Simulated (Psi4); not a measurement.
# FCI/pcseg-0 (opdm yes) run of [NH3]+ (SMILES [NH3+])

Aim: the vertical ionisation energy of [NH3]+ at FCI/pcseg-0 (opdm yes), from 2 runs. 

The results are computed with Psi4 1.11.

9 further runs of the same task are left out: 3 that didn't finish, 6 set aside as unsound or not needed.

## (1) The structure to begin with

[NH3]+: 4 atoms, total charge +1, spin state doublet. SMILES: `[NH3+]`. The shape is that of a GFN2-xTB optimisation.

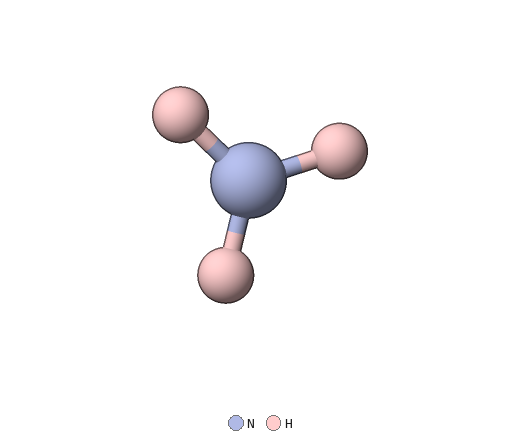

Viewed from a chosen angle; nitrogen light blue, hydrogen pink.

## (2) The charge distribution at FCI/pcseg-0 (opdm yes)

Input file h3n.in:

```
memory 1600 MB

molecule m {
  1 2
  N      0.000140    -0.000820    -0.000330
  H      0.510700    -0.238750     0.859300
  H     -0.995460    -0.239520    -0.089810
  H      0.484620     0.479080    -0.769160
  units angstrom
  symmetry c1
}

set {
  reference   rohf
  scf_type    pk
  freeze_core true
  opdm        true
}

E, wfn = energy("fci/pcseg-0", return_wfn=True)
oeprop(wfn, "MULLIKEN_CHARGES", "MULTIPOLE(3)", "QUADRUPOLE", "MBIS_CHARGES", "ESP_AT_NUCLEI", title="FCI")
```

On the command line:

```console
$ psi4 -i h3n.in -o h3n.out -n 1
```

h3n.out:

```text
Psi4 1.11 release

   => Loading Basis Set <=

    Name: PCSEG-0
    Role: ORBITAL
    Keyword: BASIS

         ---------------------------------------------------------
                                   SCF
                             ROHF Reference
                        1 Threads,   1525 MiB Core
         ---------------------------------------------------------

  ==> Geometry <==

    Molecular point group: c1
    Full point group: C1

    Geometry (in Angstrom), charge = 1, multiplicity = 2:

       Center              X                  Y                   Z               Mass
    ------------   -----------------  -----------------  -----------------  -----------------
         N            0.000033147176    -0.000193555831    -0.000078132629    14.003074004430
         H            0.510593147176    -0.238123555831     0.859551867371     1.007825032230
         H           -0.995566852824    -0.238893555831    -0.089558132629     1.007825032230
         H            0.484513147176     0.479706444169    -0.768908132629     1.007825032230

  Running in c1 symmetry.

  Rotational constants: A =     10.56075  B =     10.55503  C =      5.27896 [cm^-1]
  Rotational constants: A = 316603.36146  B = 316431.81272  C = 158259.12757 [MHz]
  Nuclear repulsion =   11.704920460444230

  Charge       = 1
  Multiplicity = 2
  Electrons    = 9
  Nalpha       = 5
  Nbeta        = 4

  ==> Algorithm <==

  SCF Algorithm Type is PK.
  DIIS enabled.
  MOM disabled.
  Fractional occupation disabled.
  Guess Type is SAD.
  Energy threshold   = 1.00e-08
  Density threshold  = 1.00e-08
  Integral threshold = 1.00e-12

  ==> Primary Basis <==

  Basis Set: PCSEG-0
    Blend: PCSEG-0
    Number of shells: 11
    Number of basis functions: 15
    Number of Cartesian functions: 15
    Spherical Harmonics?: true
    Max angular momentum: 1

  ==> Integral Setup <==

  Using in-core PK algorithm.
   Calculation information:
      Number of atoms:                   4
      Number of AO shells:              11
      Number of primitives:             18
      Number of atomic orbitals:        15
      Number of basis functions:        15

      Integral cutoff                 1.00e-12
      Number of threads:                 1

  Performing in-core PK
  Using 14520 doubles for integral storage.
  We computed 2211 shell quartets total.
  Whereas there are 2211 unique shell quartets.

  ==> DiskJK: Disk-Based J/K Matrices <==

    J tasked:                  Yes
    K tasked:                  Yes
    wK tasked:                  No
    Memory [MiB]:             1144
    Schwarz Cutoff:          1E-12

  Minimum eigenvalue in the overlap matrix is 4.5266384877E-02.
  Reciprocal condition number of the overlap matrix is 1.1583995344E-02.
    Using symmetric orthogonalization.

  ==> Pre-Iterations <==

  SCF Guess: Superposition of Atomic Densities via on-the-fly atomic UHF (no occupation information).

   -------------------------
    Irrep   Nso     Nmo
   -------------------------
     A         15      15
   -------------------------
    Total      15      15
   -------------------------

  ==> Iterations <==

                        Total Energy        Delta E     RMS |[F,P]|

   @ROHF iter SAD:   -55.50141286227726   -5.55014e+01   0.00000e+00
   @ROHF iter   1:   -55.68167663404041   -1.80264e-01   9.32913e-03 DIIS
   @ROHF iter   2:   -55.70571712853184   -2.40405e-02   2.81197e-03 DIIS
   @ROHF iter   3:   -55.70728424031431   -1.56711e-03   9.30946e-04 DIIS
   @ROHF iter   4:   -55.70744566983127   -1.61430e-04   7.57965e-05 DIIS
   @ROHF iter   5:   -55.70744705559612   -1.38576e-06   7.56870e-06 DIIS
   @ROHF iter   6:   -55.70744707747708   -2.18810e-08   7.33658e-07 DIIS
   @ROHF iter   7:   -55.70744707757142   -9.43317e-11   4.28420e-08 DIIS
   @ROHF iter   8:   -55.70744707757204   -6.25278e-13   3.69488e-09 DIIS
  Energy and wave function converged.

  ==> Post-Iterations <==

    Orbital Energies [Eh]
    ---------------------

    Doubly Occupied:

       1A    -15.999834     2A     -1.517566     3A     -1.048769
       4A     -1.048694

    Singly Occupied:

       5A     -0.566655

    Virtual:

       6A     -0.092303     7A      0.008797     8A      0.008807
       9A      0.596421    10A      0.636694    11A      0.636989
      12A      0.853019    13A      1.017416    14A      1.191356
      15A      1.191430

    Final Occupation by Irrep:
              A
    DOCC [     4 ]
    SOCC [     1 ]
    NA   [     5 ]
    NB   [     4 ]

  @ROHF Final Energy:   -55.70744707757204

   => Energetics <=

    Nuclear Repulsion Energy =             11.7049204604442298
    One-Electron Energy =                 -94.6779221382733027
    Two-Electron Energy =                  27.2655546002570404
    Total Energy =                        -55.7074470775720343

Computation Completed

Properties will be evaluated at   0.000000,   0.000000,   0.000000 [a0]

Properties computed using the SCF density matrix

 Multipole Moments:

 ------------------------------------------------------------------------------------
     Multipole            Electronic (a.u.)      Nuclear  (a.u.)        Total (a.u.)
 ------------------------------------------------------------------------------------

 L = 1.  Multiply by 2.5417464519 to convert [e a0] to [Debye]
 Dipole X            :          0.0000691           -0.0004319           -0.0003628
 Dipole Y            :         -0.0006103            0.0025217            0.0019114
 Dipole Z            :         -0.0002098            0.0010179            0.0008082
 Magnitude           :                                                    0.0021067

 ------------------------------------------------------------------------------------

	total time  =          0 seconds =       0.00 minutes
 MINTS: Wrapper to libmints.

   Calculation information:
      Number of threads:                 1
      Number of atoms:                   4
      Number of AO shells:              11
      Number of SO shells:              11
      Number of primitives:             18
      Number of atomic orbitals:        15
      Number of basis functions:        15

      Number of irreps:                  1
      Integral cutoff                 1.00e-12
      Number of functions per irrep: [  15 ]

 OEINTS: Overlap, kinetic, potential, dipole, and quadrupole integrals
         stored in file 35.

      Computing two-electron integrals...done
      Computed 6438 non-zero two-electron integrals.
        Stored in file 33.

         ---------------------------------------------------------
                          Configuration Interaction
                            (a 'D E T C I' module)

         ---------------------------------------------------------

Warning: iopen=0,opentype!=closed. Making iopen=1

   ==> Parameters <==

    EX LEVEL       =        7      H0 BLOCKSIZE  =     1000
    VAL EX LEVEL   =        0      H0 GUESS SIZE =     1000
    H0COUPLINGSIZE =        0      H0 COUPLING   =       NO
    MAXITER        =       24      NUM PRINT     =       20
    NUM ROOTS      =        1      ICORE         =        1
    PRINT LVL      =        1      FCI           =      YES
    R CONV         = 1.00e-04      MIXED         =      YES
    E CONV         = 1.00e-06      MIXED4        =      YES
    R4S            =       NO      REPL OTF      =       NO
    DIAG METHOD    =      SEM      FOLLOW ROOT   =        0
    PRECONDITIONER = DAVIDSON      UPDATE        = DAVIDSON
    S              =   0.5000      Ms0           =       NO
    GUESS VECTOR   =  H0BLOCK      OPENTYPE      = HIGHSPIN
    COLLAPSE SIZE  =        1      HD AVG        = EVANGELISTI
    MAX NUM VECS   =       25      REF SYM       =     AUTO
    IOPEN        =      YES

    EX ALLOW       =  1  1  1  1  1  1  1
    STATE AVERAGE  =  0(1.00)

   ==> CI Orbital and Space information <==

   ------------------------------------
               Space    Total     A
   ------------------------------------
                 Nso       15    15
                 Nmo       15    15
               Ndocc        4     4
               Nsocc        1     1
   ------------------------------------
              CI Spaces
   ------------------------------------
        Dropped DOCC        1     1
              Active       14    14
        Dropped UOCC        0     0
   ------------------------------------

   ==> Setting up CI strings <==

    There are 1001 alpha and 364 beta strings
    The CI space requires 364364 (3.64E+05) determinants and 1 blocks

   ==> Transforming CI integrals <==

	Presorting SO-basis two-electron integrals.
	Sorting File: SO Ints (nn|nn) nbuckets = 1
	Constructing frozen core operators
	Starting first half-transformation.
	Sorting half-transformed integrals.
	First half integral transformation complete.
	Starting second half-transformation.
	Two-electron integral transformation complete.

   ==> Starting CI iterations <==

    H0 Block Eigenvalue = -55.74023499

    Simultaneous Expansion Method (Block Davidson Method)
    Using 1 initial trial vectors

     Iter   Root       Total Energy       Delta E      C RMS

   @CI  0:     0    -55.740234989733   -1.9687E+01   5.0611E-01
   @CI  1:     0    -55.812977647714   -7.2743E-02   1.3876E-01
   @CI  2:     0    -55.816867560904   -3.8899E-03   3.6262E-02
   @CI  3:     0    -55.817151996425   -2.8444E-04   1.0027E-02
   @CI  4:     0    -55.817176094450   -2.4098E-05   2.8729E-03
   @CI  5:     0    -55.817177849613   -1.7552E-06   7.3504E-04
   @CI  6:     0    -55.817177964120   -1.1451E-07   2.1546E-04
   @CI  7:     0    -55.817177973513   -9.3927E-09   6.8271E-05 c

   ==> Energetics <==

    SCF energy =          -55.707447077572034
    Total CI energy =     -55.817177973512969

   ==> FCI root 0 information <==

    FCI Root 0 energy =   -55.817177973512969

   The 20 most important determinants:

    *   1    0.977715  (    0,    0)  2AX 3AX 4AX 5AA
    *   2   -0.037524  (    1,    3)  2AA 3AX 4AX 5AB 6AA
    *   3   -0.036109  (   35,    3)  2AA 3AX 4AX 5AB 9AA
    *   4    0.029270  (    6,   10)  2AX 3AX 5AA 7AX
    *   5    0.029259  (   17,   21)  2AX 4AX 5AA 8AX
    *   6    0.028980  (   71,   56)  2AX 3AX 5AA 10AX
    *   7    0.028904  (  128,   85)  2AX 4AX 5AA 11AX
    *   8   -0.025878  (    0,    6)  2AA 3AX 4AX 5AA 6AB
    *   9   -0.023962  (  330,  220)  2AX 3AX 4AA 13AA 14AB
    *  10    0.023959  (  330,  287)  2AX 3AA 4AX 13AA 15AB
    *  11    0.023281  (  496,  220)  2AX 3AX 5AA 14AX
    *  12    0.023275  (  717,  287)  2AX 4AX 5AA 15AX
    *  13   -0.022412  (    5,    1)  2AX 3AX 4AA 5AB 7AA
    *  14   -0.022405  (   15,    2)  2AX 3AA 4AX 5AB 8AA
    *  15   -0.022224  (  330,  122)  2AA 3AX 4AX 12AB 13AA
    *  16   -0.021884  (    0,   37)  2AA 3AX 4AX 5AA 9AB
    *  17   -0.020172  (  330,   10)  2AX 3AX 4AA 7AB 13AA
    *  18   -0.020171  (  330,   21)  2AX 3AA 4AX 8AB 13AA
    *  19   -0.019844  (  330,    6)  2AA 3AX 4AX 6AB 13AA
    *  20    0.019626  (   37,   36)  2AX 4AX 5AA 9AX

		 "A good bug is a dead bug"

			 - Starship Troopers

		 "I didn't write FORTRAN.  That's the problem."

Properties will be evaluated at   0.000000,   0.000000,   0.000000 [a0]

Properties computed using the FCI density matrix

 Multipole Moments:

 ------------------------------------------------------------------------------------
     Multipole            Electronic (a.u.)      Nuclear  (a.u.)        Total (a.u.)
 ------------------------------------------------------------------------------------

 L = 1.  Multiply by 2.5417464519 to convert [e a0] to [Debye]
 Dipole X            :          0.0000881           -0.0004319           -0.0003437
 Dipole Y            :         -0.0007150            0.0025217            0.0018068
 Dipole Z            :         -0.0002575            0.0010179            0.0007604
 Magnitude           :                                                    0.0019902

 L = 2.  Multiply by 1.3450342976 to convert [e a0^2] to [Debye ang]
 Quadrupole XX       :         -7.8562283            5.3087868           -2.5474414
 Quadrupole XY       :         -0.7619351            1.2451385            0.4832033
 Quadrupole XZ       :         -0.3396548            0.5552873            0.2156325
 Quadrupole YY       :         -5.3593904            1.2280588           -4.1313316
 Quadrupole YZ       :          1.2066573           -1.9717090           -0.7650518
 Quadrupole ZZ       :         -7.5320180            4.7783341           -2.7536839
 Traceless XX        :         -0.9403494            1.5370602            0.5967109
 Traceless YY        :          1.5564885           -2.5436678           -0.9871793
 Traceless ZZ        :         -0.6161391            1.0066075            0.3904684

 L = 3.  Multiply by 0.7117614979 to convert [e a0^3] to [Debye ang^2]
 Octupole XXX        :          2.6809318           -4.9931207           -2.3121889
 Octupole XXY        :          0.6749599           -1.2568619           -0.5819020
 Octupole XXZ        :          0.1637775           -0.3048867           -0.1411092
 Octupole XYY        :         -0.3029666            0.5643651            0.2613985
 Octupole XYZ        :          1.1036310           -2.0550079           -0.9513769
 Octupole XZZ        :         -2.3762132            4.4249495            2.0487363
 Octupole YYY        :         -0.3018981            0.5618208            0.2599227
 Octupole YYZ        :          0.4828820           -0.8996332           -0.4167512
 Octupole YZZ        :         -0.3833182            0.7137250            0.3304069
 Octupole ZZZ        :         -0.6511803            1.2130147            0.5618344

 ------------------------------------------------------------------------------------

 Electrostatic potentials at the nuclear coordinates:
 ---------------------------------------------
   Center     Electrostatic Potential (a.u.)
 ---------------------------------------------
    1  N           -17.865596139005
    2  H            -0.620896036866
    3  H            -0.620881880133
    4  H            -0.620916991389
 ---------------------------------------------

 Multipole Moments:

 ------------------------------------------------------------------------------------
     Multipole            Electronic (a.u.)      Nuclear  (a.u.)        Total (a.u.)
 ------------------------------------------------------------------------------------

 L = 1.  Multiply by 2.5417464519 to convert [e a0] to [Debye]
 Dipole X            :          0.0000881           -0.0004319           -0.0003437
 Dipole Y            :         -0.0007150            0.0025217            0.0018068
 Dipole Z            :         -0.0002575            0.0010179            0.0007604
 Magnitude           :                                                    0.0019902

 L = 2.  Multiply by 1.3450342976 to convert [e a0^2] to [Debye ang]
 Quadrupole XX       :         -7.8562283            5.3087868           -2.5474414
 Quadrupole XY       :         -0.7619351            1.2451385            0.4832033
 Quadrupole XZ       :         -0.3396548            0.5552873            0.2156325
 Quadrupole YY       :         -5.3593904            1.2280588           -4.1313316
 Quadrupole YZ       :          1.2066573           -1.9717090           -0.7650518
 Quadrupole ZZ       :         -7.5320180            4.7783341           -2.7536839
 Traceless XX        :         -0.9403494            1.5370602            0.5967109
 Traceless YY        :          1.5564885           -2.5436678           -0.9871793
 Traceless ZZ        :         -0.6161391            1.0066075            0.3904684

 ------------------------------------------------------------------------------------
  Mulliken Charges: (a.u.)
   Center  Symbol    Alpha    Beta     Spin     Total
       1     N     4.25608  3.09620  1.15988 -0.35228
       2     H     0.24797  0.30126 -0.05329  0.45077
       3     H     0.24796  0.30125 -0.05329  0.45078
       4     H     0.24799  0.30128 -0.05329  0.45073

   Total alpha =  5.00000, Total beta =  4.00000, Total charge =  1.00000

  ==> Computing MBIS Charges <==

  Electron Count from Grid (Expected Number):  9.00000 ( 9.00000)
  Difference:  0.00000

  MBIS Charges: (a.u.)
   Center  Symbol  Z      Pop.       Charge
      1       N    7    7.233504   -0.233504
      2       H    1    0.588829    0.411171
      3       H    1    0.588797    0.411203
      4       H    1    0.588871    0.411129

  MBIS Dipoles: [e a0]
   Center  Symbol  Z        X           Y           Z
      1       N    7    0.000144   -0.000476   -0.000231
      2       H    1    0.018266   -0.008492    0.030745
      3       H    1   -0.035609   -0.008522   -0.003200
      4       H    1    0.017328    0.017174   -0.027485

  MBIS Quadrupoles: [e a0^2]
   Center  Symbol  Z      XX        XY        XZ        YY        YZ        ZZ
      1       N    7   -4.1713   -0.0797   -0.0355   -3.9103    0.1262   -4.1376
      2       H    1   -0.2568   -0.0023    0.0063   -0.2583   -0.0023   -0.2495
      3       H    1   -0.2459    0.0031    0.0011   -0.2583    0.0011   -0.2604
      4       H    1   -0.2572    0.0030   -0.0058   -0.2558   -0.0048   -0.2517

  MBIS Octupoles: [e a0^3]
   Center  Symbol  Z      XXX       XXY       XXZ       XYY       XYZ       XZZ       YYY       YYZ       YZZ       ZZZ
      1       N    7    0.0801    0.0198    0.0047   -0.0089    0.0328   -0.0706   -0.0098    0.0142   -0.0117   -0.0198
      2       H    1    0.0346   -0.0041    0.0183    0.0099    0.0010    0.0087   -0.0146    0.0180   -0.0060    0.0533
      3       H    1   -0.0602   -0.0049   -0.0020   -0.0205    0.0014   -0.0230   -0.0147   -0.0012   -0.0053   -0.0062
      4       H    1    0.0330    0.0109   -0.0159    0.0097    0.0007    0.0078    0.0288   -0.0154    0.0103   -0.0487

  MBIS Radial Moments:
   Center  Symbol  Z      [a0^2]      [a0^3]      [a0^4]
      1       N    7   12.219211   24.370303   56.574960
      2       H    1    0.764669    1.198554    2.218470
      3       H    1    0.764599    1.198420    2.218173
      4       H    1    0.764699    1.198584    2.218497

  MBIS Valence Widths: [a0]
   Center  Symbol  Z     Width
      1       N    7    0.432559
      2       H    1    0.336069
      3       H    1    0.336063
      4       H    1    0.336063

  MBIS Valence Charges: (a.u.)
   Center  Symbol  Z     Charge
      1       N    7   -5.615036
      2       H    1   -0.588829
      3       H    1   -0.588797
      4       H    1   -0.588871

    Psi4 run time: 0:00:12.56
```

Run time: 14 s. Hardware: 1 thread of Intel Xeon Platinum 8375C at 2.90GHz (Ice Lake), shared host; peak memory 0.18 GiB.

Atomic charges (e):

| atom | MBIS | Mulliken |
| --- | --- | --- |
| N1 | -0.234 | -0.352 |
| H2 | +0.411 | +0.451 |
| H3 | +0.411 | +0.451 |
| H4 | +0.411 | +0.451 |

(Part 1 of 2 ends here.)
